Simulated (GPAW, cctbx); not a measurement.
# How the cutoff changes the density of CsCdF₃

CsCdF₃ in the cubic space group Pm3̄m, a = 4.526 Å. Three structure factors of the conventional cell, by PBE in GPAW, with cutoffs from 300 eV to 750 eV on a 4 × 4 × 4 mesh. The geometry is the one relaxed with PBE.

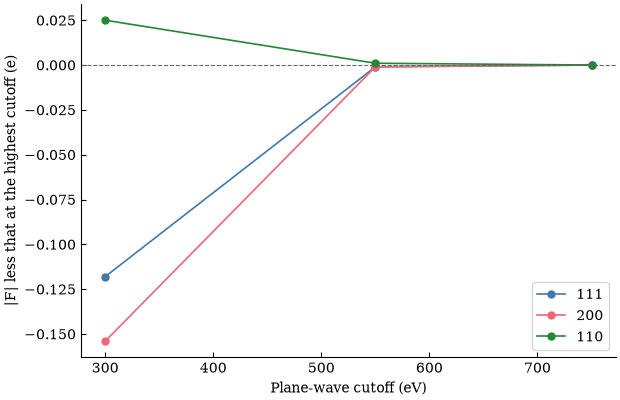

At 300 eV the worst of the three is off by 0.154 e from the last run. From 550 eV on, all three stay within 0.005 e of it. Bonding changes these structure factors by 0.72, 0.64 and 0.39 e.

Unless a measurement is named, the values are calculated.

Run times and hardware (CsCdF3), on shared hosts:

| program | run | level | atoms | k-mesh | cutoff | hardware | runs | wall time |
| --- | --- | --- | --- | --- | --- | --- | --- | --- |
| GPAW | SCF and density | PBE | 5 | 4×4×4 | 550 eV | 4 MPI ranks of Arm Neoverse V2 | 1 | 6 s |
| cctbx | structure factors | – | – | – | – | 1 thread of Arm Neoverse V2 | 3 | 0.21 to 0.22 s each |
| GPAW | SCF and density | PBE | 5 | 4×4×4 | 300 eV | 4 MPI ranks of Arm Neoverse V2 | 1 | 4.5 s |
| GPAW | SCF and density | PBE | 5 | 4×4×4 | 750 eV | 4 MPI ranks of Arm Neoverse V2 | 1 | 8.3 s |

Each time is that of one step. Some steps read the files of earlier runs, which need not all be listed here.
